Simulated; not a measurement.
# Simulated STM of Pd(110)-(2x1)-La surface alloy

Aim: Tersoff-Hamann images and vacuum spectra of Pd(110)-(2x1)-La surface alloy.

Main program and level: unnamed code; plane-wave DFT, PBE, built-in PAW, in the first sound run; inputs show where later runs differ.

## Step 1: The starting structure

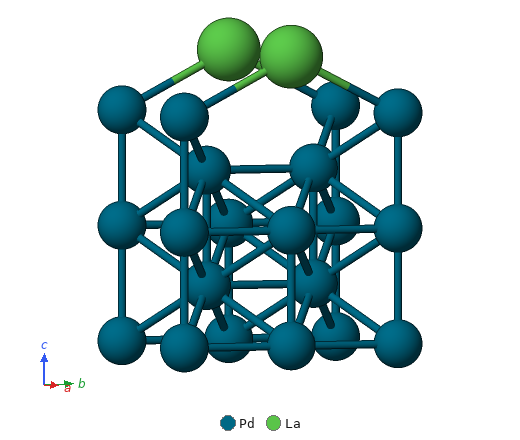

The cell as given, from the side, with the c axis up (palladium blue, lanthanum green). Some periodic images of atoms are drawn too.

The cell holds 10 atoms: 9 Pd and 1 La. Cell: a = 3.890 Å, b = 5.501 Å, c = 23.889 Å, α = 90.0°, β = 90.0°, γ = 90.0°. Vacuum lies along c.

## Step 2: Relaxing the slab

The structure is relaxed first, because levels and dipoles at a surface follow the positions of the outer atoms.

Input file input.yaml:

```yaml
crystal:
  lattice:
    - [3.89, 0.0, 0.0]
    - [0.0, 5.5012907576, 0.0]
    - [0.0, 0.0, 23.8892907576]
  atoms:
    - { symbol: Pd, position: [0.0, 0.0, 0.3558079679] }
    - { symbol: Pd, position: [0.0, 0.5, 0.3558079679] }
    - { symbol: Pd, position: [0.5, 0.25, 0.4133786469] }
    - { symbol: Pd, position: [0.5, 0.75, 0.4133786469] }
    - { symbol: Pd, position: [0.0, 0.0, 0.4709493259] }
    - { symbol: Pd, position: [0.0, 0.5, 0.4709493259] }
    - { symbol: Pd, position: [0.5, 0.25, 0.5285200049] }
    - { symbol: Pd, position: [0.5, 0.75, 0.5285200049] }
    - { symbol: Pd, position: [0.0, 0.0, 0.5860906839] }
    - { symbol: La, position: [0.0, 0.5, 0.6441920321] }
kpoints:
  mp_grid: { grid: [7, 5, 1] }
hamiltonian:
  xc: pbe
scf:
  occupations: { method: fermi_dirac, width: 0.1 }
  convergence: { dr2_threshold: 1.0e-08 }
efield:
  axis: 3
  dipole_correction: true
  ramp_position: 0.97
  ramp_width: 0.06
relax:
  f_tol: 0.015
  max_steps: 90
  constraints: [{ sites: [0, 1, 2, 3] }]
output:
  write_potential: true
  write_density: true
  volumetric_format: npy
```

Started as:

```bash
> dft run input.yaml --threads 4 --pin off --max-ram 6144MiB --backend cpu --events-out ev --progress --plain --runs-dir out
```

Numbers of over 12 decimals in the logs are rounded to 6 here.

What it wrote:

```text
Engine: dft, x86_64-unknown-linux-gnu
Pseudopotentials: kind: paw
Pseudopotential: Pd, paw, valence charge 18, recommended cutoff 420 eV (normal), Pd.paw
Pseudopotential: La, paw, valence charge 11, recommended cutoff 420 eV (normal), La.paw
Functional definition: PBE
  parameter kappa = 0.804
  parameter beta = 0.066725
  exchange = pbe_x(kappa = kappa, mu = beta*pi^2/3)
  correlation = pbe_c(beta = beta)
Crystal: 10 atoms, lattice volume = 511.231 Å³
Basis set: ecut = 420 eV, 10013 PW (Γ), exchange–correlation on 54×80×320 points (8 copies of the dense FFT grid, shifted against one another)
Bands: 104, of which v1, the nominal top of the filled ones, is band 87 counted from 1 (86 counted from 0)
Symmetry: 4 space group operations
Space group: Pmm2 (ITA 25), of the structure as read, at distance tolerance 8.0e-5 Å
k-points: 12 of 35
Non-local potential: Pd, projectors of the file, l = 0: 2, l = 1: 2, l = 2: 2, l = 3: 1
Non-local potential: La, projectors of the file, l = 0: 3, l = 1: 2, l = 2: 2, l = 3: 3
PAW form: soft (Blöchl's): semilocal exchange-correlation on the pseudo side does not see the compensation charge
PAW one-centre angular grid: Pd, 590 points (default); XC on 64 Gauss nodes
PAW one-centre angular grid: La, 590 points (default); XC on 64 Gauss nodes
Initial density: superposition of atomic densities (neutral atoms: chi_scale 0, normalization atom), corrected by the library's trained network
Initial wavefunctions: pseudopotential atomic-orbital guess
Functional: x = pbe(κ = 0.804, μ = 0.219515), c = pbe(β = 0.066725)
SCF iter   1: F=—  HF=-69003.341503 eV  |F-HF|=—  |Δ(HF+E_count)|=         —  Δρ=7.86e-3  dr2=4.73e0  ethr=1.77e-3  p=0.294 e·Å  D=1.04e-1 V/Å  ΔV_dip=-2.48 eV  dr2_dipole=1.89e0  V_vac-E_F(+/−)=2.24/4.73 eV  ⟨swp⟩=7.5  Hψ=4969  notcnv=0
efield: sawtooth ramp at fractional position 0.9700 (set: `efield.ramp_position`, or a place that a band, a saddle search or an elastic batch's reference lends), width 0.0600; the density the first Hamiltonian is built on has a dipole p = 0.294 e·Å; the dipole correction subtracts the counter field D = 1.04e-1 V/Å, which shifts the + side's vacuum level by -2.48 eV against the − side's; the planar-averaged density in the ramp window peaks in size at 3.5e-6 e/Å³
preconditioner: auto → LDOS  [metal: Δε(μ)=0.003 eV  Ē_g=4.357 eV  σ=0.100 eV  W_gap=0.01  n_scr=108 (ndim 8)  ℏωp=16.3 eV  f_vac=0.592  D(μ)=19.24/eV (n_scr^D=152)  β→1.0]
SCF iter   2: F=—  HF=-69003.285578 eV  |F-HF|=—  |Δ(HF+E_count)|=   5.59e-2  Δρ=3.75e-3  dr2=1.76e-1  ethr=1.77e-3  p=0.288 e·Å  D=1.02e-1 V/Å  ΔV_dip=-2.43 eV  dr2_dipole=5.34e-2  V_vac-E_F(+/−)=2.42/4.85 eV  ⟨swp⟩=2.1  Hψ=1523  notcnv=0
SCF iter   3: F=—  HF=-69003.284120 eV  |F-HF|=—  |Δ(HF+E_count)|=   1.46e-3  Δρ=2.11e-3  dr2=9.95e-2  ethr=1.02e-4  p=0.276 e·Å  D=9.78e-2 V/Å  ΔV_dip=-2.34 eV  dr2_dipole=8.60e-3  V_vac-E_F(+/−)=2.46/4.79 eV  ⟨swp⟩=2.0  Hψ=2019  notcnv=0
SCF iter   4: F=—  HF=-69003.274345 eV  |F-HF|=—  |Δ(HF+E_count)|=   9.78e-3  Δρ=9.80e-4  dr2=8.33e-3  ethr=5.75e-5  p=0.280 e·Å  D=9.92e-2 V/Å  ΔV_dip=-2.37 eV  dr2_dipole=6.98e-4  V_vac-E_F(+/−)=2.47/4.84 eV  ⟨swp⟩=2.2  Hψ=1957  notcnv=0
SCF iter   5: F=—  HF=-69003.273638 eV  |F-HF|=—  |Δ(HF+E_count)|=   7.07e-4  Δρ=3.70e-4  dr2=2.29e-3  ethr=4.82e-6  p=0.279 e·Å  D=9.88e-2 V/Å  ΔV_dip=-2.36 eV  dr2_dipole=1.36e-6  V_vac-E_F(+/−)=2.48/4.84 eV  ⟨swp⟩=2.1  Hψ=1764  notcnv=0
SCF iter   6: F=—  HF=-69003.273604 eV  |F-HF|=—  |Δ(HF+E_count)|=   3.37e-5  Δρ=1.53e-4  dr2=5.63e-4  ethr=1.33e-6  p=0.279 e·Å  D=9.87e-2 V/Å  ΔV_dip=-2.36 eV  dr2_dipole=1.93e-4  V_vac-E_F(+/−)=2.48/4.84 eV  ⟨swp⟩=1.8  Hψ=1526  notcnv=0
SCF iter   7: F=—  HF=-69003.273597 eV  |F-HF|=—  |Δ(HF+E_count)|=   7.36e-6  Δρ=5.69e-5  dr2=3.98e-5  ethr=3.25e-7  p=0.279 e·Å  D=9.87e-2 V/Å  ΔV_dip=-2.36 eV  dr2_dipole=1.01e-5  V_vac-E_F(+/−)=2.49/4.84 eV  ⟨swp⟩=1.2  Hψ=1293  notcnv=0
SCF iter   8: F=—  HF=-69003.273709 eV  |F-HF|=—  |Δ(HF+E_count)|=   1.12e-4  Δρ=2.21e-5  dr2=3.55e-6  ethr=2.30e-8  p=0.279 e·Å  D=9.87e-2 V/Å  ΔV_dip=-2.36 eV  dr2_dipole=4.65e-9  V_vac-E_F(+/−)=2.48/4.84 eV  ⟨swp⟩=2.1  Hψ=1744  notcnv=0
SCF iter   9: F=—  HF=-69003.273238 eV  |F-HF|=—  |Δ(HF+E_count)|=   4.72e-4  Δρ=1.09e-5  dr2=2.23e-6  ethr=2.05e-9  p=0.279 e·Å  D=9.87e-2 V/Å  ΔV_dip=-2.36 eV  dr2_dipole=4.96e-7  V_vac-E_F(+/−)=2.49/4.84 eV  ⟨swp⟩=2.0  Hψ=1869  notcnv=0
SCF iter  10: F=—  HF=-69003.273238 eV  |F-HF|=—  |Δ(HF+E_count)|=   9.67e-8  Δρ=4.88e-6  dr2=2.32e-7  ethr=1.29e-9  p=0.279 e·Å  D=9.86e-2 V/Å  ΔV_dip=-2.36 eV  dr2_dipole=4.40e-9  V_vac-E_F(+/−)=2.49/4.84 eV  ⟨swp⟩=1.1  Hψ=1249  notcnv=0
SCF iter  11: F=—  HF=-69003.273238 eV  |F-HF|=—  |Δ(HF+E_count)|=   5.69e-8  Δρ=2.11e-6  dr2=3.92e-8  ethr=1.34e-10  p=0.279 e·Å  D=9.86e-2 V/Å  ΔV_dip=-2.36 eV  dr2_dipole=9.92e-11  V_vac-E_F(+/−)=2.49/4.84 eV  ⟨swp⟩=2.0  Hψ=1797  notcnv=0
SCF iter  12: F=—  HF=-69003.273238 eV  |F-HF|=—  |Δ(HF+E_count)|=   3.92e-8  Δρ=8.88e-7  dr2=1.34e-8  ethr=5.78e-12  p=0.279 e·Å  D=9.86e-2 V/Å  ΔV_dip=-2.36 eV  dr2_dipole=5.12e-10  V_vac-E_F(+/−)=2.49/4.84 eV  ⟨swp⟩=9.0  Hψ=8106  notcnv=0
SCF iter  13: F=-69003.273238 eV  HF=-69003.273238 eV  |F-HF|=2.01e-9  |Δ(HF+E_count)|=   6.72e-9  Δρ=5.21e-7  dr2=2.31e-9  ethr=5.78e-12  p=0.279 e·Å  D=9.86e-2 V/Å  ΔV_dip=-2.36 eV  dr2_dipole=7.65e-14  V_vac-E_F(+/−)=2.49/4.84 eV  ⟨swp⟩=8.0  Hψ=7376  notcnv=0
SCF 1 converged in 13 iterations: F = -69003.273238 eV  dr2 = 2.31e-9
  greatest PAW one-centre occupation: 0.999 electrons in one spin orbital (limit 2), on the Pd atom at site 1 (counted from 0), in its partial waves of l = 0
relax step   1: F+E_penalty+E_count = -69003.27323786 eV  Δ(F+E_penalty+E_count) = +0.000e0 eV  max|allowed force component| = 2.215e0 eV/Å  Δτ_max = 0.0000 Å  (13 SCF iters, accepted)
Initial density: handed on by an earlier stage of this run
Initial wavefunctions: those handed on with the density
iter 1 solved again at ethr=2.06e-4 eV; its pass at ethr=3.10e-3 eV (dr2=3.57e-1 eV) is discarded
SCF iter   1: F=—  HF=-69003.965704 eV  |F-HF|=—  |Δ(HF+E_count)|=         —  Δρ=5.42e-3  dr2=3.60e-1  ethr=2.06e-4  p=0.279 e·Å  D=9.86e-2 V/Å  ΔV_dip=-2.36 eV  dr2_dipole=3.95e-2  V_vac-E_F(+/−)=2.50/4.86 eV  ⟨swp⟩=1.5  Hψ=4494  notcnv=0
[...]
relax step   4: F+E_penalty+E_count = -69004.81920887 eV  Δ(F+E_penalty+E_count) = -3.853e-1 eV  max|allowed force component| = 1.326e0 eV/Å  Δτ_max = 0.1972 Å  (11 SCF iters, accepted)
[...]
relax step   5: F+E_penalty+E_count = -69004.99919605 eV  Δ(F+E_penalty+E_count) = -1.800e-1 eV  max|allowed force component| = 7.886e-1 eV/Å  Δτ_max = 0.2000 Å  (12 SCF iters, accepted)
[...]
relax step   6: F+E_penalty+E_count = -69005.06562810 eV  Δ(F+E_penalty+E_count) = -6.643e-2 eV  max|allowed force component| = 2.374e-1 eV/Å  Δτ_max = 0.1907 Å  (12 SCF iters, accepted)
[...]
relax step   7: F+E_penalty+E_count = -69005.07278490 eV  Δ(F+E_penalty+E_count) = -7.157e-3 eV  max|allowed force component| = 7.632e-2 eV/Å  Δτ_max = 0.0285 Å  (10 SCF iters, accepted)
SCF iter   1: F=—  HF=-69005.074137 eV  |F-HF|=—  |Δ(HF+E_count)|=         —  Δρ=3.58e-4  dr2=2.01e-3  ethr=1.16e-5  p=0.267 e·Å  D=9.43e-2 V/Å  ΔV_dip=-2.25 eV  dr2_dipole=1.43e-4  V_vac-E_F(+/−)=2.61/4.86 eV  ⟨swp⟩=2.7  Hψ=2361  notcnv=0  defer=1
efield: sawtooth ramp at fractional position 0.9700 (set: `efield.ramp_position`, or a place that a band, a saddle search or an elastic batch's reference lends), width 0.0600; the density the first Hamiltonian is built on has a dipole p = 0.267 e·Å; the dipole correction subtracts the counter field D = 9.43e-2 V/Å, which shifts the + side's vacuum level by -2.25 eV against the − side's; the planar-averaged density in the ramp window peaks in size at 8.9e-7 e/Å³
preconditioner: auto → LDOS  [metal: Δε(μ)=0.032 eV  Ē_g=5.307 eV  σ=0.100 eV  W_gap=0.08  n_scr=108 (ndim 8)  ℏωp=16.3 eV  f_vac=0.623  D(μ)=13.92/eV (n_scr^D=96)  β→1.0]
SCF iter   2: F=—  HF=-69005.074081 eV  |F-HF|=—  |Δ(HF+E_count)|=   5.53e-5  Δρ=2.95e-4  dr2=9.70e-4  ethr=1.16e-6  p=0.266 e·Å  D=9.43e-2 V/Å  ΔV_dip=-2.25 eV  dr2_dipole=2.05e-7  V_vac-E_F(+/−)=2.60/4.86 eV  ⟨swp⟩=2.0  Hψ=2067  notcnv=0  defer=1
SCF iter   3: F=—  HF=-69005.073967 eV  |F-HF|=—  |Δ(HF+E_count)|=   1.14e-4  Δρ=1.21e-4  dr2=3.09e-4  ethr=5.61e-7  p=0.266 e·Å  D=9.41e-2 V/Å  ΔV_dip=-2.25 eV  dr2_dipole=4.56e-5  V_vac-E_F(+/−)=2.61/4.86 eV  ⟨swp⟩=2.2  Hψ=1860  notcnv=0  defer=1
SCF iter   4: F=—  HF=-69005.073951 eV  |F-HF|=—  |Δ(HF+E_count)|=   1.63e-5  Δρ=5.07e-5  dr2=4.68e-5  ethr=1.78e-7  p=0.266 e·Å  D=9.40e-2 V/Å  ΔV_dip=-2.25 eV  dr2_dipole=6.42e-6  V_vac-E_F(+/−)=2.61/4.86 eV  ⟨swp⟩=2.1  Hψ=1673  notcnv=0  defer=1
SCF iter   5: F=—  HF=-69005.073955 eV  |F-HF|=—  |Δ(HF+E_count)|=   3.62e-6  Δρ=2.02e-5  dr2=7.25e-6  ethr=2.71e-8  p=0.265 e·Å  D=9.39e-2 V/Å  ΔV_dip=-2.24 eV  dr2_dipole=1.36e-6  V_vac-E_F(+/−)=2.61/4.86 eV  ⟨swp⟩=2.0  Hψ=1755  notcnv=0  defer=1
SCF iter   6: F=—  HF=-69005.073484 eV  |F-HF|=—  |Δ(HF+E_count)|=   4.71e-4  Δρ=8.43e-6  dr2=6.85e-7  ethr=4.19e-9  p=0.265 e·Å  D=9.39e-2 V/Å  ΔV_dip=-2.24 eV  dr2_dipole=1.01e-8  V_vac-E_F(+/−)=2.61/4.86 eV  ⟨swp⟩=2.0  Hψ=1658  notcnv=0  defer=1
SCF iter   7: F=—  HF=-69005.073484 eV  |F-HF|=—  |Δ(HF+E_count)|=   3.43e-7  Δρ=4.41e-6  dr2=2.11e-7  ethr=3.96e-10  p=0.265 e·Å  D=9.39e-2 V/Å  ΔV_dip=-2.24 eV  dr2_dipole=3.16e-9  V_vac-E_F(+/−)=2.61/4.86 eV  ⟨swp⟩=2.1  Hψ=1760  notcnv=0  defer=1
SCF iter   8: F=—  HF=-69005.073484 eV  |F-HF|=—  |Δ(HF+E_count)|=   1.37e-7  Δρ=1.88e-6  dr2=4.35e-8  ethr=1.22e-10  p=0.265 e·Å  D=9.38e-2 V/Å  ΔV_dip=-2.24 eV  dr2_dipole=3.78e-9  V_vac-E_F(+/−)=2.61/4.86 eV  ⟨swp⟩=1.5  Hψ=1323  notcnv=0  defer=1
SCF iter   9: F=-69005.073484 eV  HF=-69005.073484 eV  |F-HF|=1.21e-8  |Δ(HF+E_count)|=   4.52e-8  Δρ=5.00e-7  dr2=2.80e-9  ethr=5.78e-12  p=0.265 e·Å  D=9.38e-2 V/Å  ΔV_dip=-2.24 eV  dr2_dipole=3.97e-10  V_vac-E_F(+/−)=2.61/4.86 eV  ⟨swp⟩=9.2  Hψ=8340  notcnv=0
SCF 8 converged in 9 iterations: F = -69005.073484 eV  dr2 = 2.80e-9
relax step   8: F+E_penalty+E_count = -69005.07348447 eV  Δ(F+E_penalty+E_count) = -6.996e-4 eV  max|allowed force component| = 5.954e-3 eV/Å  Δτ_max = 0.0157 Å  (9 SCF iters, accepted)
NSCF: frozen V_eff on 12 k-points
the band table was solved once a step of the walk had ended and its energy, with any forces and stress, was formed, with the checks that follow a solve (5412 applications of the Hamiltonian). They found nothing against the state; the energy, forces and stress were not computed again (output.eigenvalues in the input reference)
WARN: The output density's exchange-correlation potential varies sharply where the density is thin. Do not read a vacuum level from v_tot or v_xc, or from such a field of the output density. On a cell that repeats whose density bears no net charge and no dipole along the vacuum's axis use v_es (v_loc + v_h of the components); under efield.dipole_correction with no amplitude use v_es + v_field, which holds any externa [...]
SCF converged after 9 iterations
Free energy (F): -69005.073484 eV
Harris-Foulkes:  -69005.073484 eV  (|F-HF|=1.21e-8)
Internal energy: -69004.625854 eV  (E = F + TS)
E sigma→0 (E₀):  -69004.849669 eV
Entropy (-TS):   -0.447631 eV (-44.763 meV/atom)
Fermi energy:    3.469423 eV
Dipole field:    D = 0.093862 V/Å  (p = 0.265182 e·Å, saw-weighted, corrected)
Work function:   Φ+ = 2.6137 eV   Φ− = 4.8560 eV
Levels:          The Fermi level and band energies are counted from a zero that moves with the ramp; work functions are not
--- Per-component energies (eV) ---
  E_band       = -3973.691039
  E_kinetic    = 4822.999962
  E_local      = -269508.937184  (includes V_loc(G=0)·N_el)
  E_nonlocal   = 2054.872167
  E_hartree    = 131865.356231
  E_xc         = -1654.512540
  E_vxc        = -2047.811805  (∫ρ·V_xc dr)
  E_paw        = -39174.117369  (= ΣΔE_a)
  E_vpaw       = -3037.225524  (= ΣTr[D̂ρ^β])
  E_aug_tail   = 0.001955  (compensation charges beyond the density's cutoff)
  E_efield     = 0.012445  (sawtooth field / dipole correction)
  E_vefield    = 11.697627  (∫n·V_field dr)
  E_ewald      = 102589.698480
  E_smearing   = -0.447631  (= −TS)
  E_closure    = 0.000000  (closes the sum)
  Σ components = -69005.073484   (vs F -69005.073484, Δ=0.00e0)
--- Forces (eV/Å), atoms counted from 1 ---
  atom   1  Pd     0.00000000    -0.00000000     0.20068956
  atom   2  Pd    -0.00000000     0.00000000     0.15582001
  atom   3  Pd    -0.00000000     0.04701582    -0.18298160
  atom   4  Pd     0.00000000    -0.04701582    -0.18298160
  atom   5  Pd     0.00000000    -0.00000000    -0.00484331
  atom   6  Pd    -0.00000000     0.00000000    -0.00590164
  atom   7  Pd    -0.00000000    -0.00428679     0.00595420
  atom   8  Pd     0.00000000     0.00428679     0.00595420
  atom   9  Pd     0.00000000     0.00000000     0.00236584
  atom  10  La     0.00000000    -0.00000000     0.00590834
  max |Σ_I F_I| component: 1.60e-5 eV/Å
--- Band table (eV; the first three rows and the last of 12) ---
  k-point 0: bands = [... 83 lower, 3.1997, 3.3757, 3.4147, 3.5255, 3.6001, 4.2222, 4.4624, 5.3736, ... 13 higher]
  k-point 1: bands = [... 83 lower, 3.2474, 3.3610, 3.4474, 3.4476, 3.5317, 3.6784, 4.3204, 4.4877, ... 13 higher]
  k-point 2: bands = [... 83 lower, 2.9560, 3.1081, 3.1393, 3.3305, 3.5295, 3.5686, 3.7219, 4.2975, ... 13 higher]
  k-point 11: bands = [... 83 lower, 2.8416, 2.9601, 3.1029, 3.4965, 3.7691, 4.3186, 4.7327, 4.9467, ... 13 higher]
--- Relaxed structure (8 steps of the walk, 8 accepted, 0 SCFs on fresh bases) ---
  F+E_penalty+E_count = -69005.07348447 eV   max|allowed force component| = 5.954e-3 eV/Å
  atoms:
    - { symbol: Pd, position: [0.0, 0.0, 0.355808] }
    - { symbol: Pd, position: [0.0, 0.500000, 0.355808] }
    - { symbol: Pd, position: [0.5, 0.250000, 0.413379] }
    - { symbol: Pd, position: [0.5, 0.750000, 0.413379] }
    - { symbol: Pd, position: [0, 0, 0.472809] }
    - { symbol: Pd, position: [0, 0.500000, 0.473801] }
    - { symbol: Pd, position: [0.5, 0.250742, 0.535109] }
    - { symbol: Pd, position: [0.5, 0.749258, 0.535109] }
    - { symbol: Pd, position: [0, 0, 0.592230] }
    - { symbol: La, position: [0, 0.500000, 0.603681] }
```

Run time: 90 s. Hardware: 4 threads of Intel Xeon Platinum 8488C (Sapphire Rapids), shared host; peak memory 1.6 GiB; 5.7 min of CPU time.

Relaxation path:

```csv
step,energy less that of the first step (eV),largest force component (eV/Å)
1,0.0000,2.2151
2,-0.6517,2.1156
3,-1.1607,1.8866
4,-1.5460,1.3261
5,-1.7260,0.7886
6,-1.7924,0.2374
7,-1.7995,0.0763
8,-1.8002,0.0060
```

The run keeps the 4 symmetry operations that it works with, so distortions that break them were not tested.

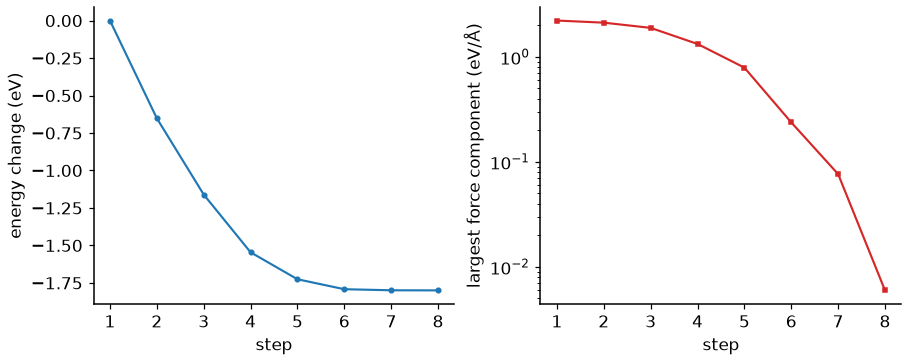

Energy and largest force along the relaxation.

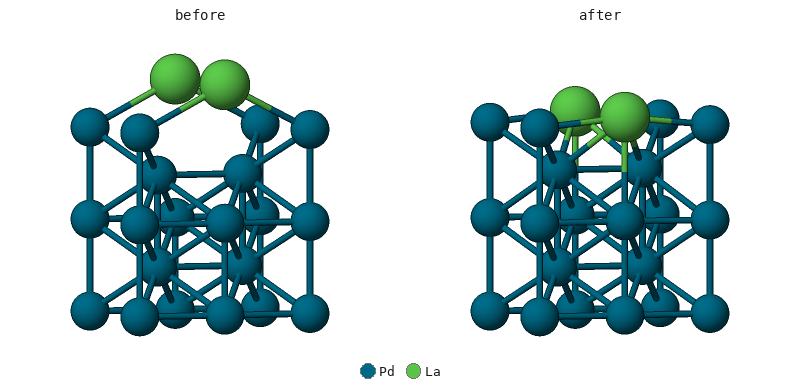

Before and after, at one scale.

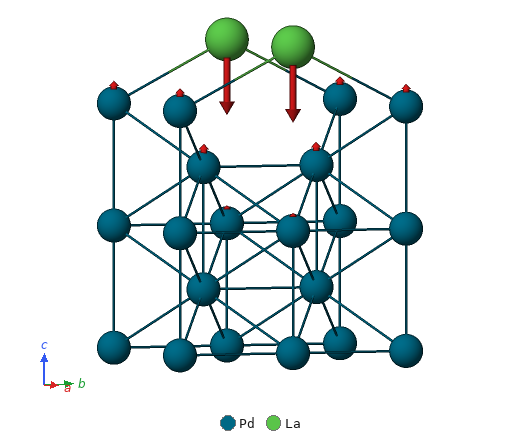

Displacements in the relaxation, exaggerated; the longest in the cell stands for 0.97 Å. Some periodic images of atoms are drawn too.

The atoms that moved most (Å):

```csv
atom,dx,dy,dz,length
La10,0.000,0.000,-0.968,0.968
Pd7,0.000,0.004,0.157,0.157
Pd8,0.000,-0.004,0.157,0.157
Pd9,0.000,0.000,0.147,0.147
Pd6,0.000,0.000,0.068,0.068
Pd5,0.000,0.000,0.044,0.044
```

Numbers from this step:

* energy at zero smearing: -69004.8497 eV
* work function, upper face: 2.614 eV
* work function, lower face: 4.856 eV
* dipole along the normal: 0.2652 e·Å
* step between the vacuum levels: -2.242 eV

The relaxation took 8 steps and lowered the energy by 1.8 eV; the largest force on the free atoms ends at 0.0060 eV/Å.

The work function of the upper face is 2.61 eV.

(Continued in part 2 of 3.)

[Logs are printed without paths, hosts, clocks, repeated set-up lines and the standing remarks that a program may print on its own settings, such as how far it seeks lower states.]

[Hosts, paths, dates, database ids (printed as entryN), source tags and the programs' standing remarks are cut or masked in the printed files.]
